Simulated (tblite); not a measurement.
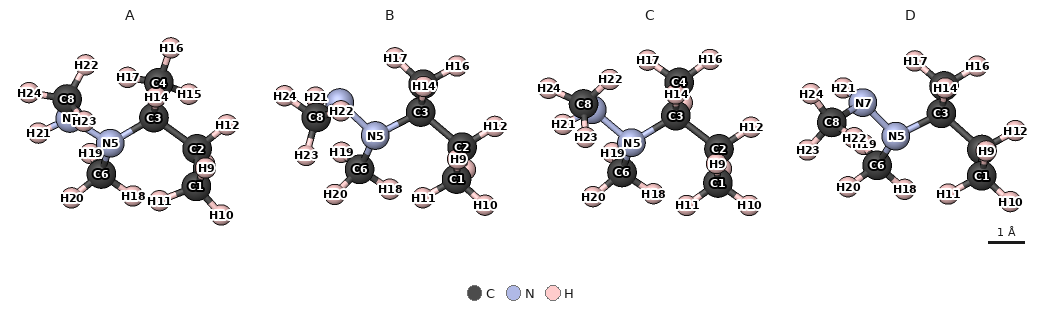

4 geometries from one relaxation of C₆H₁₆N₂, in shuffled order. The picture is a ball-and-stick view, seen from a free direction.

These are results of GFN2-xTB geometry optimisation, gas phase in tblite, not measurements. 

### Put them in the order of the run, from the start to the converged end.

A, C, B, D. They are steps 0, 71, 90, 167, at +1.077 eV, +0.163 eV, +0.080 eV relative to the last. The energy falls by 1.077 eV in 167 geometry steps. An H atom moves most after the best rigid fit: 2.22 Å. Largest moves by element: H 2.22 Å, C 0.79 Å, N 0.66 Å. Among the contacts that change: N–N 1.365 → 1.413 Å, C–H 1.123 → 1.087 Å, C–N 1.426 → 1.460 Å, C–H 1.134 → 1.102 Å. Bond angles that change, for instance: C–N–N 117.7° → 110.2°, C–C–H 103.2° → 109.7°, C–C–H 116.1° → 110.4°. Groups turn about N–N by about 70°, C–C by about 45°, C–N by about 35°. Cost: 1.3 s on 1 thread of Arm Neoverse V1, on a shared host.
